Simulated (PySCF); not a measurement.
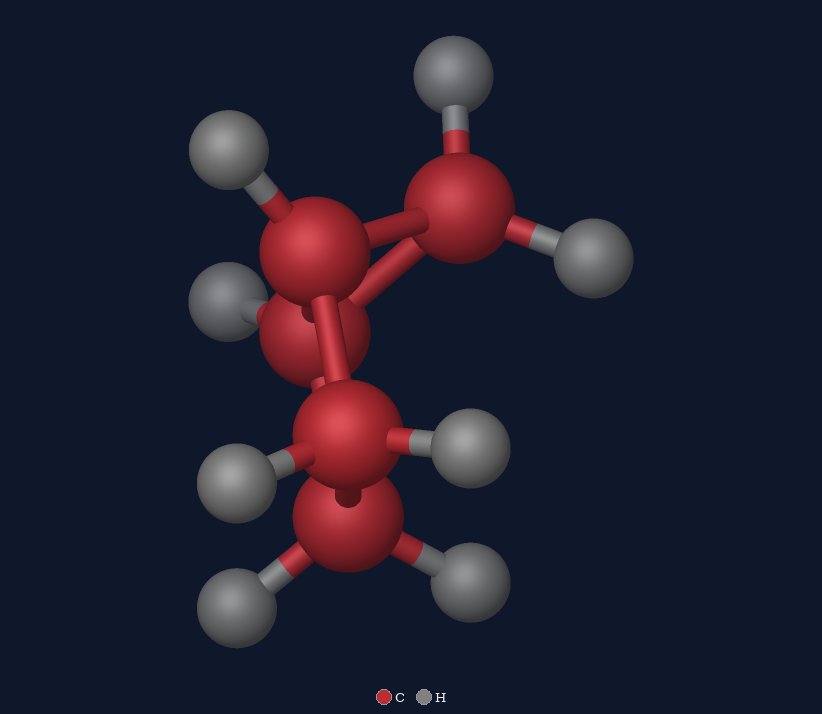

A ball-and-stick model of a molecule. Every bond is drawn as one stick, whatever its order.

Question: Count the atoms of each element.

Answer: C5H8, 13 atoms: 5 carbon and 8 hydrogen.

Question: How many atoms are distinct by symmetry?

Answer: 8: 2 C, 2 C, 1 C, 2 H, 2 H, 2 H, 1 H, 1 H.

Question: How many bonds of each kind are drawn?

Answer: 8 C–H, 6 C–C.

Question: Does it have rings?

Answer: Independent rings (smallest set): 1 of 3 members, 1 of 4 members.

The parts below concern this one geometry. Atoms keep their numbers from picture to picture. Computed geometry: PBE0-D3(BJ)/def2-TZVP optimisation. No frequency run is at hand to confirm it as a minimum.

**Shape**

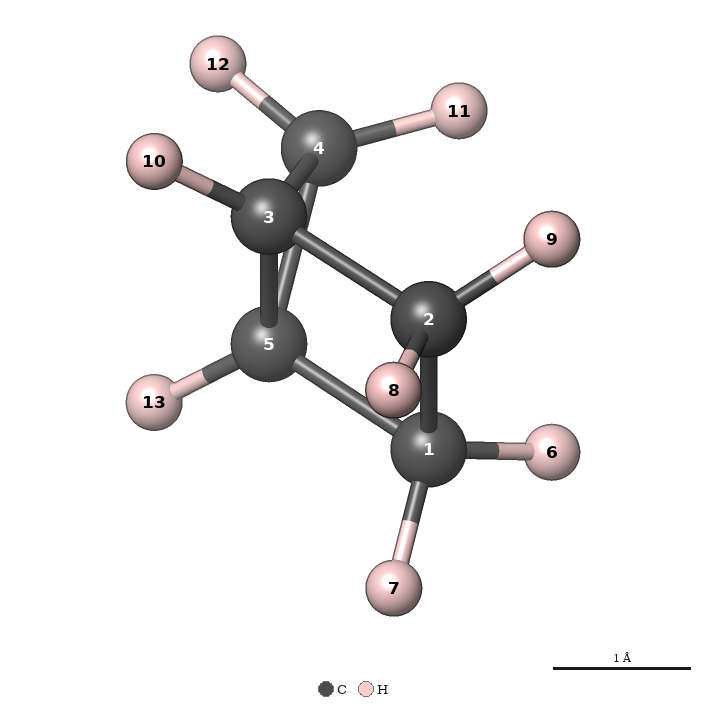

Numbered structure. No frequency run is at hand to confirm it as a minimum.

Question: Which bond is the longest?

Answer: C1–C2, 1.553 Å.

Question: What is the dihedral angle C4–C3–C5–C1?

Answer: 113° in size, that is anticlinal.

**NMR shielding**

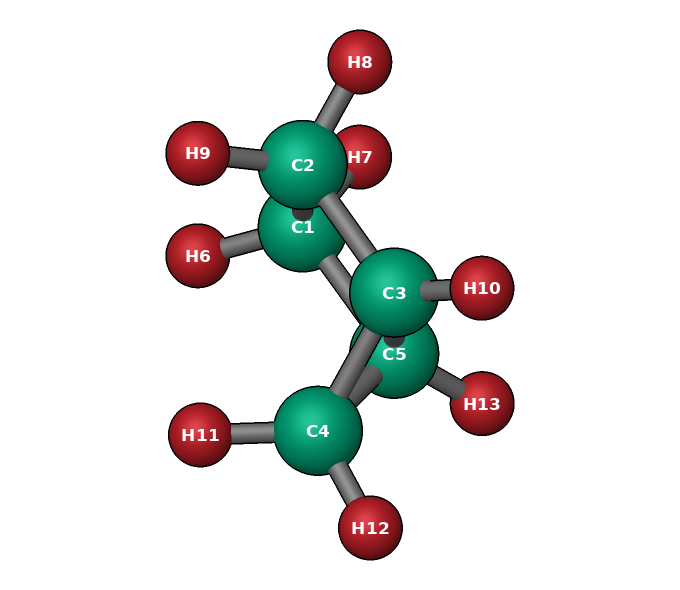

No frequency run is at hand to confirm it as a minimum. Method: GIAO PBE0/pcSseg-2 NMR shielding, non-relativistic, gas phase (PySCF 2.14.0). Principal shieldings σ11 ≤ σ22 ≤ σ33, span Ω = σ33 − σ11, skew κ = 3(σiso − σ22)/Ω.

Question: Which C atom has the most anisotropic shielding?

Answer: C3, C5, with a span of 76 ppm.

Give the shielding tensors of the C atoms.

```csv
atom,σ11,σ22,σ33,σiso,Ω,κ
"C1, C2",150.0,156.8,174.4,160.4,24.4,0.44
"C3, C5",142.3,151.5,218.2,170.6,75.9,0.76
C4,148.1,149.0,206.2,167.8,58.1,0.97
```

Shieldings and span in ppm.

**Dipole moment**

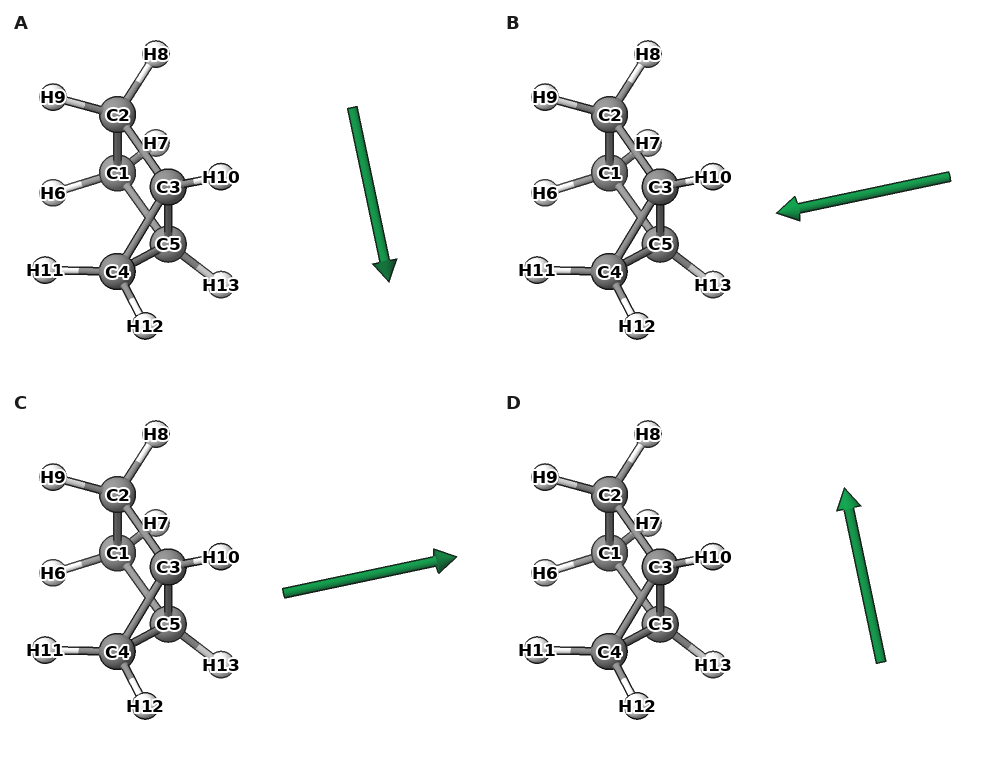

The same molecule four times, each with an arrow. No frequency run is at hand to confirm it as a minimum. Properties computed with PBE0/pcSseg-2, gas phase (PySCF 2.14.0).

Question: Which arrow points along the dipole moment, from the negative to the positive end?

Answer: C. The dipole moment is 0.27 D; it points from the side of H11 to the side of H10, H13 (the outermost atoms at the two ends).

**Ring current**

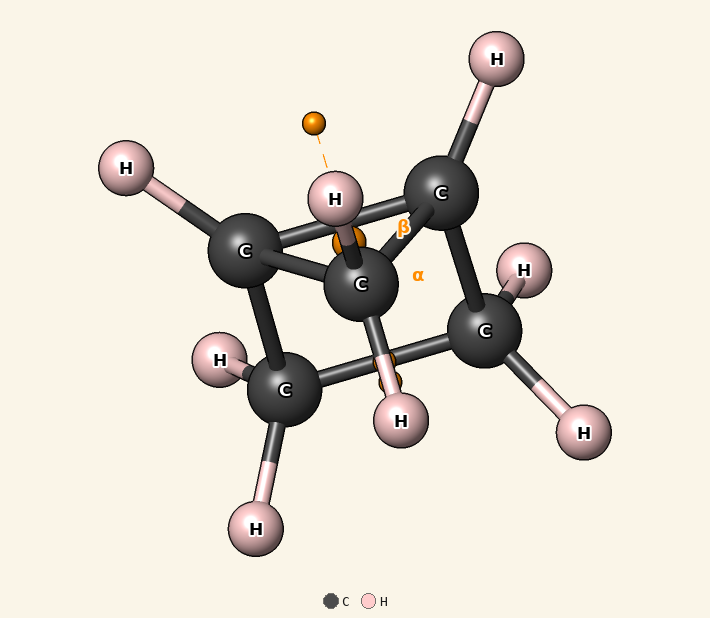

The small points mark where nucleus-independent chemical shifts (NICS) were computed: at the centre of each lettered ring and 1 Å above and below it. No frequency run is at hand to confirm it as a minimum. Level of theory: GIAO PBE0/pcSseg-2 NMR shielding, non-relativistic, gas phase (PySCF 2.14.0).

Give NICS(0), NICS(1) and the out-of-plane component NICS(1)zz for each ring (means of the two sides).

```csv
ring,members,NICS(0),NICS(1),NICS(1)zz
α,C4,−7.3,−2.6,1.6
β,C3,−44.3,−8.1,−23.0
```

Values in ppm.

**Charges**

The questions are on IAO charges. No frequency run is at hand to confirm it as a minimum. Properties computed with PBE0/pcSseg-2, gas phase (PySCF 2.14.0).

Give the IAO charges atom by atom.

| atom | value (e) |
| --- | --- |
| C1 | −0.27 |
| C2 | −0.27 |
| C3 | −0.14 |
| C4 | −0.30 |
| C5 | −0.14 |
| H6 | 0.13 |
| H7 | 0.14 |
| H8 | 0.14 |
| H9 | 0.13 |
| H10 | 0.14 |
| H11 | 0.14 |
| H12 | 0.16 |
| H13 | 0.14 |

Wall-clock times with 13 atoms in the input: PBE0/pcSseg-2 NMR shielding, 27 s; PBE0-D3(BJ)/def2-TZVP geometry optimisation, 1.8 min. They ran on 2 threads of Intel Xeon Platinum 8488C. Each time covers all that its run computed. The hosts were shared with other jobs, which can slow a run.
